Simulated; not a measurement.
Abstraction of Cl: GaHCl2 + C2H4ClSi → GaHCl + C2H4Cl2Si

Species: GaHCl2 `[Cl][GaH][Cl]`, singlet; C2H4ClSi `C=C[SiH]Cl`, doublet; GaHCl `[Cl][GaH]`, doublet; C2H4Cl2Si `C=C[SiH](Cl)Cl`, singlet. A radical takes Cl: the energy is the difference in strength between the Ga–Cl bond broken and the Si–Cl bond made.

Shapes, held fixed at every level: PBE0-D4/def2-TZVP. Flexible molecules stand in one conformer, not always the lowest. Programs: an electronic-structure code. The zero-point and thermal change to 298 K, harmonic and unscaled (PBE0-D4/def2-TZVP), is +0.2 kJ/mol.

| level | kind | ΔH(298 K) (kJ/mol) | less CCSD(T)/def2-TZVPP |
| --- | --- | --- | --- |
| MP2/def2-SVP | perturbation theory | -32.8 | -5.0 |
| SPW92/def2-TZVPP | LDA | -30.1 | -2.3 |
| BHLYP-D4/def2-TZVPP | global hybrid | -32.9 | -5.1 |
| r2SCAN0-D4/def2-TZVPP | global hybrid | -27.2 | +0.6 |
| B2PLYP/def2-TZVPP | double hybrid | -31.6 | -3.8 |
| CCSD(T)/def2-SVP | coupled cluster or CI | -15.1 | +12.7 |
| CCSD(T)/def2-TZVPP | coupled cluster or CI | -27.8 | 0.0 |

The highest level, CCSD(T)/def2-TZVPP, gives ΔH(298 K) = -27.8 kJ/mol; the levels span -32.9 to -15.1. The column of differences is taken from that level and isn't an error. No measured value is set beside it here. Spin contamination: C2H4ClSi (⟨S²⟩ up to 0.87). Open shells run unrestricted. Relativity is left out for Ga. Outer-core shells of Ga are correlated, in sets that cover them unevenly.

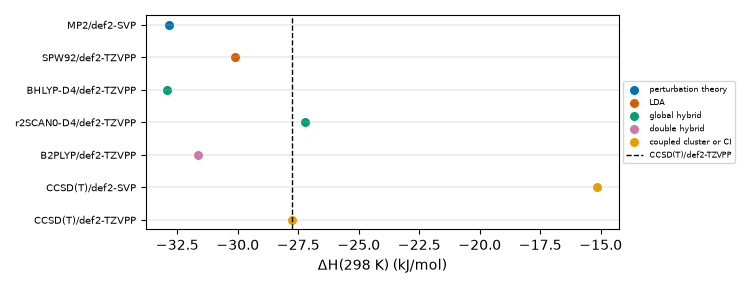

The values of the table, level by level.

Run times: 28 timed runs behind this (inputs of 3 to 9 atoms) took 0.5 to 95 s of wall time each (median 4.3 s), on 2 to 4 threads of AMD EPYC 9R45 or Intel Xeon Platinum 8175M (where recorded). Of these: CCSD(T)/def2-SVP single point (4 runs), 1.2 to 4.5 s each; PBE0-D4/def2-TZVP vibrational analysis (4 runs), 29 to 82 s each. Each time covers all that its run computed. Some hosts were shared, and the program was a development build.
